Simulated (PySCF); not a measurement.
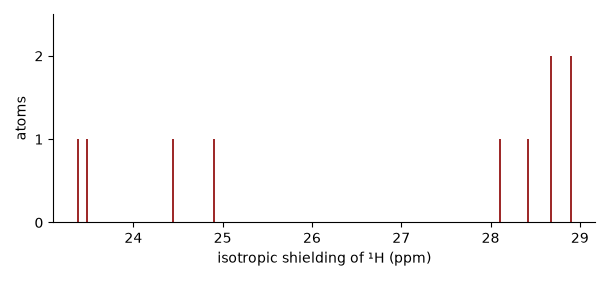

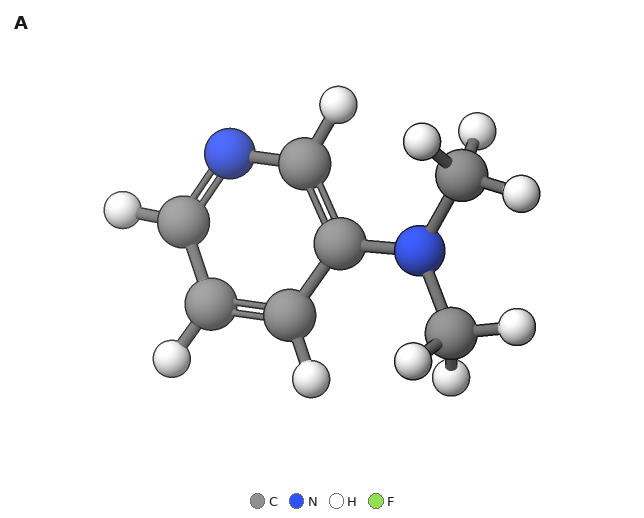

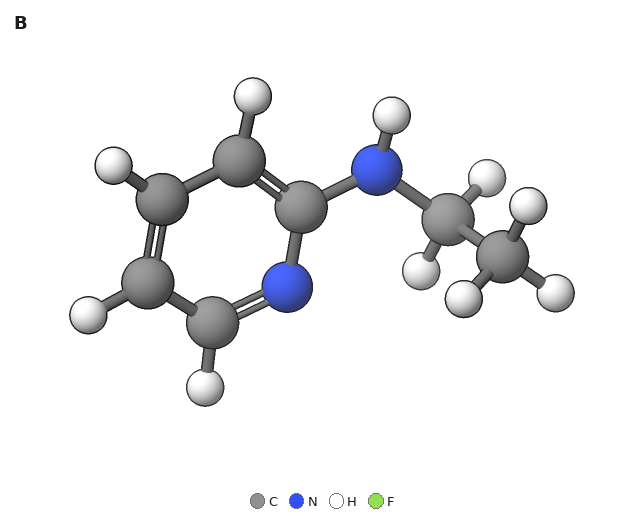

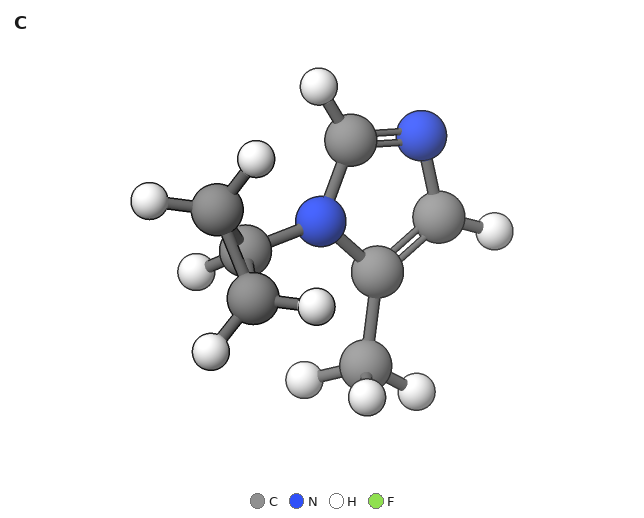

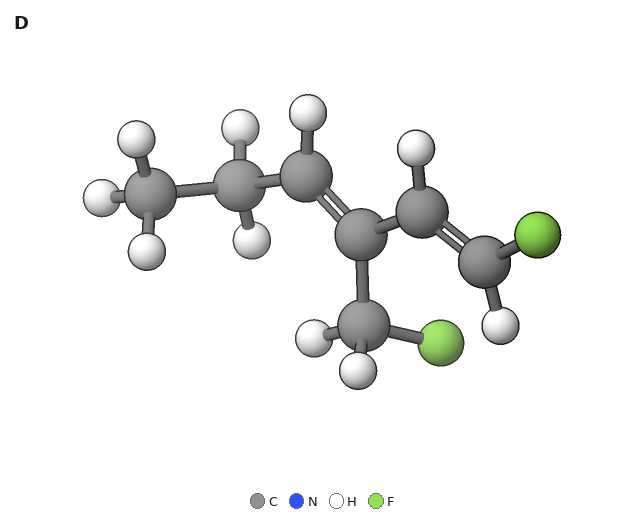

The sticks are computed shieldings of one of the molecules, for one fixed geometry (GFN2-xTB) with near-equal lines merged to their mean. Low shielding means a high chemical shift. Method: GIAO PBE0/pcSseg-1 NMR shielding, non-relativistic, gas phase (PySCF 2.14.0).

**Which molecule gives this pattern?**

A, `CN(C)c1cccnc1`. Its 10 H atoms give lines at 23.38, 23.48, 24.44, 24.90, 28.11, 28.42, 28.68 (2 atoms), 28.90 (2 atoms) ppm.

Run times: 4 timed runs behind this (PBE0/pcSseg-1 NMR shielding; inputs of 19 atoms) took 28 to 43 s of wall time each, on one thread (processor not recorded).
